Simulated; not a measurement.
# Sc2CCl2 MXene monolayer in a perpendicular field

What dipole does a perpendicular field induce in the Sc2CCl2 MXene monolayer, and does the gap follow? A positive field points along +c.

Calculated with an electronic-structure code; plane-wave DFT, PBE-D3(BJ), built-in PAW.

**1. The structure**

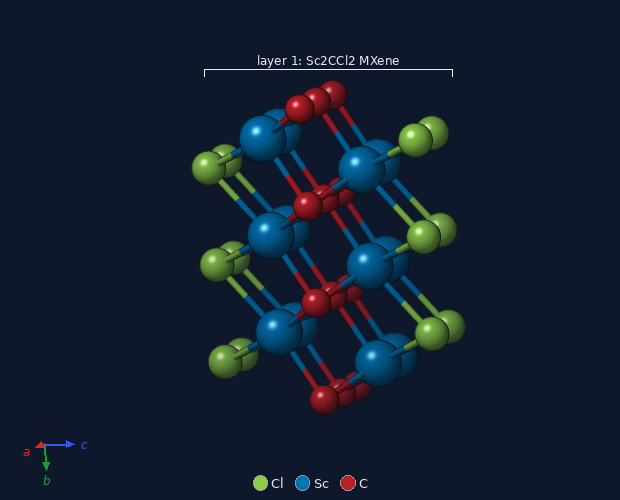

The starting structure, seen from the side, with the c axis across the page (chlorine green, scandium blue, carbon red). 2×3×1 cells are drawn. Some periodic images of atoms are drawn too.

The cell holds 5 atoms: 2 Cl, 2 Sc and 1 C. Cell: a = 3.226 Å, b = 3.226 Å, c = 43.029 Å, α = 90.0°, β = 90.0°, γ = 120.0°. Vacuum lies along c.

Structure file:

```cif
data_structure
_symmetry_space_group_name_H-M 'P 1'
_symmetry_Int_Tables_number 1
_cell_length_a 3.2261
_cell_length_b 3.2261
_cell_length_c 43.0291
_cell_angle_alpha 90.000
_cell_angle_beta 90.000
_cell_angle_gamma 120.000
_cell_volume 387.83
loop_
_atom_site_label
_atom_site_type_symbol
_atom_site_fract_x
_atom_site_fract_y
_atom_site_fract_z
_atom_site_occupancy
Cl1 Cl 0.33333 0.66667 0.42994 1
Sc2 Sc 0.66667 0.33333 0.47042 1
C3 C 0.00000 0.00000 0.50000 1
Sc4 Sc 0.33333 0.66667 0.52958 1
Cl5 Cl 0.66667 0.33333 0.57006 1
```

**2. Relaxation**

The starting cell is a guess, so the in-plane lattice and the atoms are relaxed first, with the slab cut off from its images along the normal.

File input.yaml:

```yaml
crystal:
  lattice:
    - [3.22608, 0.0, 0.0]
    - [-1.61304, 2.7938672346, 0.0]
    - [0.0, 0.0, 43.0291262556]
  atoms:
    - { symbol: Cl, position: [0.3333333333, 0.6666666667, 0.4299413353] }
    - { symbol: Sc, position: [0.6666666667, 0.3333333333, 0.4704171261] }
    - { symbol: C, position: [0.0, 0.0, 0.5] }
    - { symbol: Sc, position: [0.3333333333, 0.6666666667, 0.5295828739] }
    - { symbol: Cl, position: [0.6666666667, 0.3333333333, 0.5700586647] }
  periodic: [true, true, false]
kpoints:
  mp_grid: { grid: [12, 12, 1] }
hamiltonian:
  xc: pbe
  dispersion: d3bj
scf:
  occupations: { method: fermi_dirac, width: 0.05 }
  convergence: { dr2_threshold: 1.0e-09 }
relax:
  f_tol: 0.004
  max_steps: 90
  cell: {}
output:
  write_potential: true
  write_density: true
  volumetric_format: npy
```

The run is started by

```sh
dft run input.yaml --threads 2 --pin off --max-ram 3072MiB --backend cpu --events-out ev --progress --plain --runs-dir out
```

Numbers of over 12 decimals in the logs are rounded to 6 here.

Output:

```text
Warning: relax.cell: scf.convergence.dr2_threshold = 1e-9 eV is looser than the 1.94603346722e-10 eV advised for a relaxation that steers and ends on the stress (1e-10 eV for each atom of the cell: 5, times the square of relax.cell.stress_2d_tol = 0.05 N/m over 16.0 Å (the atoms' height at the walk's start and 5 Å past either face), 3.119e-2 GPa, over a crystal's default 0.05). What an SCF threshold leaves in a stress goes as its square root, and in the free energy as the threshold itself, and one threshold admits the most on a small cell: [figures from the program's tests cut] Set scf.convergence.dr2_threshold to 1.94603346722e-10 eV or tighter. [rest of the remark cut]
Engine: dft, aarch64-unknown-linux-gnu
Pseudopotentials: kind: paw
Pseudopotential: Cl, paw, valence charge 7, recommended cutoff 420 eV (normal), Cl.paw
Pseudopotential: Sc, paw, valence charge 11, recommended cutoff 420 eV (normal), Sc.paw
Pseudopotential: C, paw, valence charge 4, recommended cutoff 420 eV (normal), C.paw
Functional definition: PBE
  parameter kappa = 0.804
  parameter beta = 0.066725
  exchange = pbe_x(kappa = kappa, mu = beta*pi^2/3)
  correlation = pbe_c(beta = beta)
Crystal: 5 atoms, lattice volume = 387.832 Å³
Basis set: ecut = 420 eV, 7715 PW (Γ), exchange–correlation on 48×48×576 points (8 copies of the dense FFT grid, shifted against one another)
Bands: 25, of which v1, the nominal top of the filled ones, is band 20 counted from 1 (19 counted from 0)
Symmetry: 12 space group operations
Space group: P-3m1 (ITA 164), of the structure as read, at distance tolerance 7.3e-5 Å
k-points: 19 of 144
Non-local potential: Cl, projectors of the file, l = 0: 2, l = 1: 2, l = 2: 2
Non-local potential: Sc, projectors of the file, l = 0: 3, l = 1: 2, l = 2: 3, l = 3: 1
Non-local potential: C, projectors of the file, l = 0: 2, l = 1: 2, l = 2: 1
PAW form: soft (Blöchl's): semilocal exchange-correlation on the pseudo side does not see the compensation charge
PAW one-centre angular grid: Cl, 110 points (default); XC on 64 Gauss nodes
PAW one-centre angular grid: Sc, 590 points (default); XC on 64 Gauss nodes
PAW one-centre angular grid: C, 110 points (default); XC on 64 Gauss nodes
Initial density: superposition of atomic densities (neutral atoms: chi_scale 0, normalization atom), corrected by the library's trained network
Initial wavefunctions: pseudopotential atomic-orbital guess
Functional: x = pbe(κ = 0.804, μ = 0.219515), c = pbe(β = 0.066725)
SCF iter   1: F=—  HF=-6690.213687 eV  |F-HF|=—  |Δ(HF+E_count)|=         —  Δρ=1.68e-3  dr2=6.35e-2  ethr=1.77e-3  ⟨swp⟩=10.4  Hψ=3172  notcnv=0
preconditioner: auto → Resta (q_TF=auto, 1.868 Å⁻¹)  ε∞=2.1  [insulator: Δε(μ)=0.405 eV  Ē_g=8.772 eV  σ=0.050 eV  W_gap=0.97  n_scr=24 (ndim 8)  ℏωp=9.2 eV  f_vac=0.776  D(μ)=0.03/eV (n_scr^D=0)  ε∞_Penn≈2.1  vacuum switching on, ρ_ref=5.6e-3 e/Å³]
SCF iter   2: F=—  HF=-6690.204705 eV  |F-HF|=—  |Δ(HF+E_count)|=   8.98e-3  Δρ=1.19e-3  dr2=1.33e-2  ethr=1.59e-4  ⟨swp⟩=3.5  Hψ=1139  notcnv=0  defer=10
preconditioner: auto → LDOS  [insulator: Δε(μ)=0.380 eV  Ē_g=8.886 eV  σ=0.050 eV  W_gap=0.96  n_scr=24 (ndim 8)  ℏωp=9.2 eV  f_vac=0.775  D(μ)=0.05/eV (n_scr^D=2)  ε∞_Penn≈2.1  β→1.0]
SCF iter   3: F=—  HF=-6690.202769 eV  |F-HF|=—  |Δ(HF+E_count)|=   1.94e-3  Δρ=3.51e-4  dr2=7.62e-4  ethr=3.32e-5  ⟨swp⟩=2.8  Hψ=817  notcnv=0  defer=10
SCF iter   4: F=—  HF=-6690.202794 eV  |F-HF|=—  |Δ(HF+E_count)|=   2.57e-5  Δρ=1.91e-4  dr2=2.88e-4  ethr=1.91e-6  ⟨swp⟩=3.4  Hψ=1022  notcnv=0  defer=10
SCF iter   5: F=—  HF=-6690.202782 eV  |F-HF|=—  |Δ(HF+E_count)|=   1.28e-5  Δρ=5.23e-5  dr2=1.75e-5  ethr=7.20e-7  ⟨swp⟩=2.4  Hψ=702  notcnv=0  defer=10
SCF iter   6: F=—  HF=-6690.202771 eV  |F-HF|=—  |Δ(HF+E_count)|=   1.09e-5  Δρ=1.64e-5  dr2=1.75e-6  ethr=4.36e-8  ⟨swp⟩=2.9  Hψ=871  notcnv=0  defer=10
SCF iter   7: F=—  HF=-6690.202779 eV  |F-HF|=—  |Δ(HF+E_count)|=   8.47e-6  Δρ=3.41e-6  dr2=6.10e-8  ethr=4.36e-9  ⟨swp⟩=3.6  Hψ=1013  notcnv=0  defer=10
SCF iter   8: F=-6690.202779 eV  HF=-6690.202779 eV  |F-HF|=9.06e-9  |Δ(HF+E_count)|=   8.79e-8  Δρ=6.83e-7  dr2=9.53e-10  ethr=2.50e-12  ⟨swp⟩=11.1  Hψ=4682  notcnv=0
SCF 1 converged in 8 iterations: F = -6690.202779 eV  dr2 = 9.53e-10
  greatest PAW one-centre occupation: 0.998 electrons in one spin orbital (limit 2), on the Sc atom at site 3 (counted from 0), in its partial waves of l = 0
relax step   1: F+E_penalty+E_count = -6690.20277916 eV  Δ(F+E_penalty+E_count) = +0.000e0 eV  max|allowed force component| = 2.175e-1 eV/Å  Δτ_max = 0.0000 Å  P = +12.423 N/m  Ω = 387.832 Å³  fix = [c, alpha, beta]  reactions: c +0.000 N/m  (8 SCF iters, accepted)
Crystal: 5 atoms, lattice volume = 426.866 Å³
Basis set: ecut = 420 eV, 8375 PW (Γ), exchange–correlation on 48×48×576 points (8 copies of the dense FFT grid, shifted against one another)
Initial density: handed on by an earlier stage of this run
Initial wavefunctions: those handed on with the density
iter 1 solved again at ethr=3.12e-4 eV; its pass at ethr=3.10e-3 eV (dr2=1.25e-1 eV) is discarded
SCF iter   1: F=—  HF=-6690.554772 eV  |F-HF|=—  |Δ(HF+E_count)|=         —  Δρ=4.24e-3  dr2=1.24e-1  ethr=3.12e-4  ⟨swp⟩=2.7  Hψ=4421  notcnv=0
preconditioner: auto → Resta (q_TF=auto, 1.839 Å⁻¹)  ε∞=2.0  [insulator: Δε(μ)=0.875 eV  Ē_g=8.733 eV  σ=0.050 eV  W_gap=1.00  n_scr=24 (ndim 8)  ℏωp=8.8 eV  f_vac=0.788  D(μ)=0.00/eV (n_scr^D=0)  ε∞_Penn≈2.0  vacuum switching on, ρ_ref=5.5e-3 e/Å³]
SCF iter   2: F=—  HF=-6690.540230 eV  |F-HF|=—  |Δ(HF+E_count)|=   1.45e-2  Δρ=3.01e-3  dr2=4.39e-2  ethr=3.11e-4  ⟨swp⟩=2.6  Hψ=823  notcnv=0
SCF iter   3: F=—  HF=-6690.534131 eV  |F-HF|=—  |Δ(HF+E_count)|=   6.10e-3  Δρ=1.33e-3  dr2=7.10e-3  ethr=1.10e-4  ⟨swp⟩=2.8  Hψ=1030  notcnv=0  defer=12
SCF iter   4: F=—  HF=-6690.534036 eV  |F-HF|=—  |Δ(HF+E_count)|=   9.50e-5  Δρ=3.99e-4  dr2=7.64e-4  ethr=1.78e-5  ⟨swp⟩=2.4  Hψ=704  notcnv=0  defer=12
SCF iter   5: F=—  HF=-6690.534017 eV  |F-HF|=—  |Δ(HF+E_count)|=   1.89e-5  Δρ=1.39e-4  dr2=7.48e-5  ethr=1.91e-6  ⟨swp⟩=3.6  Hψ=1016  notcnv=0  defer=12
SCF iter   6: F=—  HF=-6690.534061 eV  |F-HF|=—  |Δ(HF+E_count)|=   4.40e-5  Δρ=3.52e-5  dr2=4.72e-6  ethr=1.87e-7  ⟨swp⟩=3.5  Hψ=982  notcnv=0  defer=12
SCF iter   7: F=—  HF=-6690.534065 eV  |F-HF|=—  |Δ(HF+E_count)|=   3.85e-6  Δρ=1.01e-5  dr2=3.44e-7  ethr=1.18e-8  ⟨swp⟩=3.0  Hψ=887  notcnv=0  defer=12
SCF iter   8: F=—  HF=-6690.534058 eV  |F-HF|=—  |Δ(HF+E_count)|=   6.54e-6  Δρ=2.15e-6  dr2=1.73e-8  ethr=8.59e-10  ⟨swp⟩=3.0  Hψ=948  notcnv=0  defer=12
[...]
SCF iter   6: F=—  HF=-6690.527965 eV  |F-HF|=—  |Δ(HF+E_count)|=   9.20e-6  Δρ=5.63e-5  dr2=1.31e-5  ethr=1.58e-7  ⟨swp⟩=2.9  Hψ=1000  notcnv=0  defer=10
SCF iter   7: F=—  HF=-6690.527961 eV  |F-HF|=—  |Δ(HF+E_count)|=   4.12e-6  Δρ=1.14e-5  dr2=4.34e-7  ethr=3.27e-8  ⟨swp⟩=3.0  Hψ=927  notcnv=0  defer=10
SCF iter   8: F=—  HF=-6690.527954 eV  |F-HF|=—  |Δ(HF+E_count)|=   6.94e-6  Δρ=2.11e-6  dr2=1.45e-8  ethr=1.08e-9  ⟨swp⟩=3.1  Hψ=990  notcnv=0  defer=10
SCF iter   9: F=—  HF=-6690.527954 eV  |F-HF|=—  |Δ(HF+E_count)|=   2.83e-9  Δρ=7.28e-7  dr2=1.29e-9  ethr=3.63e-11  ⟨swp⟩=3.6  Hψ=1083  notcnv=0  defer=10
SCF iter  10: F=-6690.527954 eV  HF=-6690.527954 eV  |F-HF|=1.18e-11  |Δ(HF+E_count)|=  7.46e-11  Δρ=8.20e-8  dr2=4.46e-11  ethr=2.50e-12  ⟨swp⟩=10.2  Hψ=3318  notcnv=0
SCF 3 converged in 10 iterations: F = -6690.527954 eV  dr2 = 4.46e-11
relax step   3: F+E_penalty+E_count = -6690.52795431 eV  Δ(F+E_penalty+E_count) = +6.104e-3 eV  max|allowed force component| = 9.441e-1 eV/Å  Δτ_max = 0.1023 Å  P = -2.664 N/m  Ω = 443.232 Å³  energy of the carried Pulay correction = -5.031e-3 eV  fix = [c, alpha, beta]  (10 SCF iters, rejected (line search))
[...]
relax step   4: F+E_penalty+E_count = -6690.59833641 eV  Δ(F+E_penalty+E_count) = -6.428e-2 eV  max|allowed force component| = 5.141e-2 eV/Å  Δτ_max = 0.0499 Å  P = +0.386 N/m  Ω = 432.413 Å³  energy of the carried Pulay correction = -4.102e-3 eV  fix = [c, alpha, beta]  reactions: c +0.000 N/m  (9 SCF iters, accepted)
[...]
relax step   5: F+E_penalty+E_count = -6690.59869898 eV  Δ(F+E_penalty+E_count) = -3.626e-4 eV  max|allowed force component| = 3.555e-2 eV/Å  Δτ_max = 0.0096 Å  P = -0.040 N/m  Ω = 433.543 Å³  energy of the carried Pulay correction = -4.200e-3 eV  fix = [c, alpha, beta]  reactions: c -0.000 N/m  (8 SCF iters, accepted)
[...]
relax step   6: F+E_penalty+E_count = -6690.59883715 eV  Δ(F+E_penalty+E_count) = -1.382e-4 eV  max|allowed force component| = 1.321e-3 eV/Å  Δτ_max = 0.0039 Å  P = +0.009 N/m  Ω = 433.577 Å³  energy of the carried Pulay correction = -4.203e-3 eV  fix = [c, alpha, beta]  reactions: c +0.000 N/m  (8 SCF iters, accepted)
[...]
relax step   7: F+E_penalty+E_count = -6690.60573565 eV  Δ(F+E_penalty+E_count) = -6.899e-3 eV  max|allowed force component| = 1.194e-3 eV/Å  Δτ_max = 0.0000 Å  P = +0.100 N/m  Ω = 433.577 Å³  fix = [c, alpha, beta]  reactions: c +0.000 N/m  stress off target by 1.00e-1 N/m on what of the cell is left free  SCF on the basis re-selected at this cell (its energy is not comparable with the rows above)  (6 SCF iters)
[...]
relax step   8: F+E_penalty+E_count = -6690.60573288 eV  Δ(F+E_penalty+E_count) = +2.775e-6 eV  max|allowed force component| = 3.436e-4 eV/Å  Δτ_max = 0.0011 Å  P = +0.003 N/m  Ω = 434.039 Å³  energy of the carried Pulay correction = -3.811e-5 eV  fix = [c, alpha, beta]  reactions: c +0.000 N/m  (7 SCF iters, accepted)
iter 1 solved again at ethr=2.83e-8 eV; its pass at ethr=3.10e-3 eV (dr2=1.13e-5 eV) is discarded
SCF iter   1: F=—  HF=-6690.605771 eV  |F-HF|=—  |Δ(HF+E_count)|=         —  Δρ=2.08e-6  dr2=2.74e-9  ethr=2.83e-8  ⟨swp⟩=7.1  Hψ=5257  notcnv=0
preconditioner: auto → Resta (q_TF=auto, 1.834 Å⁻¹)  ε∞=2.0  [insulator: Δε(μ)=0.863 eV  Ē_g=8.655 eV  σ=0.050 eV  W_gap=1.00  n_scr=24 (ndim 8)  ℏωp=8.7 eV  f_vac=0.782  D(μ)=0.00/eV (n_scr^D=0)  ε∞_Penn≈2.0  vacuum switching on, ρ_ref=5.4e-3 e/Å³]
SCF iter   2: F=—  HF=-6690.605778 eV  |F-HF|=—  |Δ(HF+E_count)|=   6.92e-6  Δρ=1.14e-6  dr2=2.12e-9  ethr=6.85e-12  ⟨swp⟩=5.7  Hψ=1800  notcnv=0
SCF iter   3: F=-6690.605783 eV  HF=-6690.605780 eV  |F-HF|=3.27e-6  |Δ(HF+E_count)|=   1.84e-6  Δρ=7.57e-7  dr2=2.16e-10  ethr=2.50e-12  ⟨swp⟩=14.5  Hψ=4067  notcnv=0
SCF 9 converged in 3 iterations: F = -6690.605783 eV  dr2 = 2.16e-10
relax step   9: F+E_penalty+E_count = -6690.60578324 eV  Δ(F+E_penalty+E_count) = -5.036e-5 eV  max|allowed force component| = 3.401e-4 eV/Å  Δτ_max = 0.0000 Å  P = +0.004 N/m  Ω = 434.039 Å³  fix = [c, alpha, beta]  reactions: c +0.000 N/m  stress off target by 3.64e-3 N/m on what of the cell is left free  SCF on the basis re-selected at this cell (its energy is not comparable with the rows above)  (3 SCF iters)
basis re-selected at this cell: Δ(F+E_penalty+E_count) = -5.036e-5 eV, ΔP = +0.000 N/m vs the last step (what re-selecting the basis moved, of the pressure what is left beyond the Pulay correction that the steps carried, after the strain that the cell walked since its last selection, with what the two solves' SCF thresholds leave and, on support functions, any second-order correction that the steps lacked; it is no m [...]
WARN: The output density's exchange-correlation potential varies sharply where the density is thin. Do not read a vacuum level from v_tot or v_xc, or from such a field of the output density. On a cell that repeats whose density bears no net charge and no dipole along the vacuum's axis use v_es (v_loc + v_h of the components); under efield.dipole_correction with no amplitude use v_es + v_field, which holds any externa [...]
SCF converged after 3 iterations
Free energy (F): -6690.605783 eV
Harris-Foulkes:  -6690.605780 eV  (|F-HF|=3.27e-6)
Internal energy: -6690.605772 eV  (E = F + TS)
E sigma→0 (E₀):  -6690.605778 eV
Entropy (-TS):   -0.000011 eV (-0.002 meV/atom)
Fermi energy:    -5.516603 eV
--- Per-component energies (eV) ---
  E_band       = -879.797462
  E_kinetic    = 936.759464
  E_local      = -123396.364376  (includes V_loc(G=0)·N_el)
  E_nonlocal   = 244.612792
  E_hartree    = 61065.793087
  E_xc         = -474.735620
  E_vxc        = -566.982995  (∫ρ·V_xc dr)
  E_paw        = -3326.749325  (= ΣΔE_a)
  E_vpaw       = -229.408719  (= ΣTr[D̂ρ^β])
  E_aug_tail   = 0.000206  (compensation charges beyond the density's cutoff)
  E_ewald      = 58261.337335
  E_disp       = -1.259335  (pairwise vdW)
  E_smearing   = -0.000011  (= −TS)
  E_closure    = 0.000000  (closes the sum)
  Σ components = -6690.605783   (vs F -6690.605783, Δ=0.00e0)
--- Forces (eV/Å), atoms counted from 1 ---
  atom   1  Cl     0.00000000    -0.00000000    -0.00034010
  atom   2  Sc     0.00000000     0.00000000     0.00002443
  atom   3  C      0.00000000    -0.00000000     0.00000000
  atom   4  Sc     0.00000000    -0.00000000    -0.00002443
  atom   5  Cl     0.00000000     0.00000000     0.00034010
  max |Σ_I F_I| component: 1.85e-17 eV/Å
--- 2D stress c σ (N/m, compression-positive) ---
        0.003637       0.000000      -0.000000
       -0.000000       0.003637       0.000000
       -0.000000       0.000000       0.000000
  P = ½ c Tr σ = 0.0036 N/m
--- Band table (eV; the first three rows and the last of 19) ---
  k-point 0: bands = [... 16 lower, -8.1775, -6.8906, -5.9494, -5.9494, -3.4328, -3.4328, -3.1832, -2.0503, ... 1 higher]
  k-point 1: bands = [... 16 lower, -8.2188, -6.8456, -6.1849, -6.0085, -3.5646, -3.3176, -3.1141, -2.1311, ... 1 higher]
  k-point 2: bands = [... 16 lower, -8.3308, -6.8019, -6.6337, -6.1239, -3.9376, -3.0197, -2.9173, -2.1704, ... 1 higher]
  k-point 18: bands = [... 16 lower, -9.4080, -7.4562, -7.4562, -6.5207, -2.9401, -2.6167, -2.6167, -1.6007, ... 1 higher]
  the weakly bound empty levels are not read free of the cell's end (no_gap_told)
--- Relaxed structure (7 steps of the walk, 6 accepted, 2 SCFs on fresh bases) ---
  F+E_penalty+E_count = -6690.60578324 eV   max|allowed force component| = 3.401e-4 eV/Å   (the final SCF, on the basis selected at the relaxed cell)
  cell:  # Å, volume = 434.0393 Å³
    - [3.412856, 0.0, 0]
    - [-1.706428, 2.955620, 0]
    - [0, 0, 43.0291262556]
  atoms:
    - { symbol: Cl, position: [0.333333, 0.666667, 0.432690] }
    - { symbol: Sc, position: [0.666667, 0.333333, 0.471506] }
    - { symbol: C, position: [0, 0, 0.5] }
    - { symbol: Sc, position: [0.333333, 0.666667, 0.528494] }
    - { symbol: Cl, position: [0.666667, 0.333333, 0.567310] }
```

Run time: 63 s. Hardware: 2 threads of Arm Neoverse V2, shared host; peak memory 0.7 GiB.

Relaxation path:

```csv
step,energy less that of the first step (eV),largest force component (eV/Å),volume (Å³)
1,0.0000,0.2175,387.83
2,-0.3313,0.9878,426.87
3,-0.3252,0.9441,443.23
4,-0.3956,0.0514,432.41
5,-0.3959,0.0356,433.54
6,-0.3961,0.0013,433.58
7*,-0.4030,0.0012,433.58
8,-0.4030,0.0003,434.04
9*,-0.4030,0.0003,434.04
```

Relaxation steps marked * repeat the geometry before them on a plane-wave basis chosen anew for their cell, so energy and pressure can jump there. Relaxation step 3 was tried and not accepted.

Forces are held to the 12 operations that the run works with; a distortion that breaks them can't arise in this run.

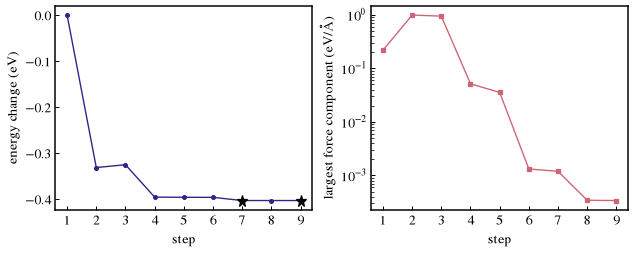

Energy and largest force along the relaxation. Stars mark steps on a basis chosen anew.

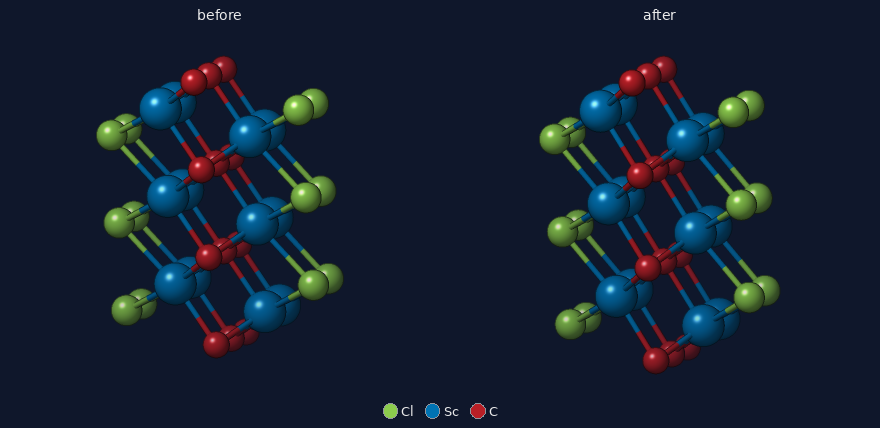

Before and after, at one scale.

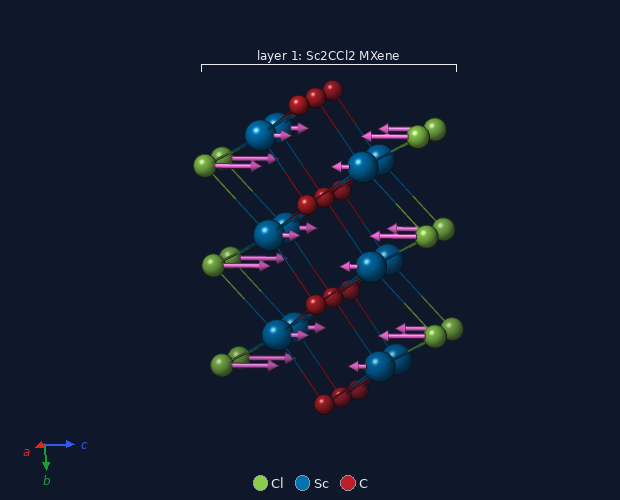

Displacements in the relaxation, exaggerated, measured against the changing cell; the longest in the cell stands for 0.12 Å. 2×3×1 cells are drawn. Some periodic images of atoms are drawn too.

```csv
cell as run,before,after,change
a (Å),3.226,3.413,+5.8 %
b (Å),3.226,3.413,+5.8 %
```

The atoms that moved most (Å, along periodic axes as changes of fractional coordinates times the final cell, across vacuum about the mean position):

```csv
atom,dx,dy,dz,length
Cl5,0.000,0.000,-0.118,0.118
Cl1,0.000,0.000,0.118,0.118
Sc2,0.000,0.000,0.047,0.047
Sc4,0.000,0.000,-0.047,0.047
```

Final coordinates:

```cif
data_structure
_symmetry_space_group_name_H-M 'P 1'
_symmetry_Int_Tables_number 1
_cell_length_a 3.4129
_cell_length_b 3.4129
_cell_length_c 43.0291
_cell_angle_alpha 90.000
_cell_angle_beta 90.000
_cell_angle_gamma 120.000
_cell_volume 434.04
loop_
_atom_site_label
_atom_site_type_symbol
_atom_site_fract_x
_atom_site_fract_y
_atom_site_fract_z
_atom_site_occupancy
Cl1 Cl 0.33333 0.66667 0.43269 1
Sc2 Sc 0.66667 0.33333 0.47151 1
C3 C 0.00000 0.00000 0.50000 1
Sc4 Sc 0.33333 0.66667 0.52849 1
Cl5 Cl 0.66667 0.33333 0.56731 1
```

The lattice constant a goes from 3.226 to 3.413 Å.

(Part 1 of 2 ends here.)

[Logs are printed without paths, hosts, clocks, repeated set-up lines and the standing remarks that a program may print on its own settings, such as how far it seeks lower states.]

[Hosts, paths, dates, database ids (printed as entryN), source tags and the programs' standing remarks are cut or masked in the printed files.]

[Maps of the electrostatic potential energy from the program leave out the sawtooth potential of an applied field or a dipole correction, so their vacuum need not be flat; planar profiles and work functions include it.]
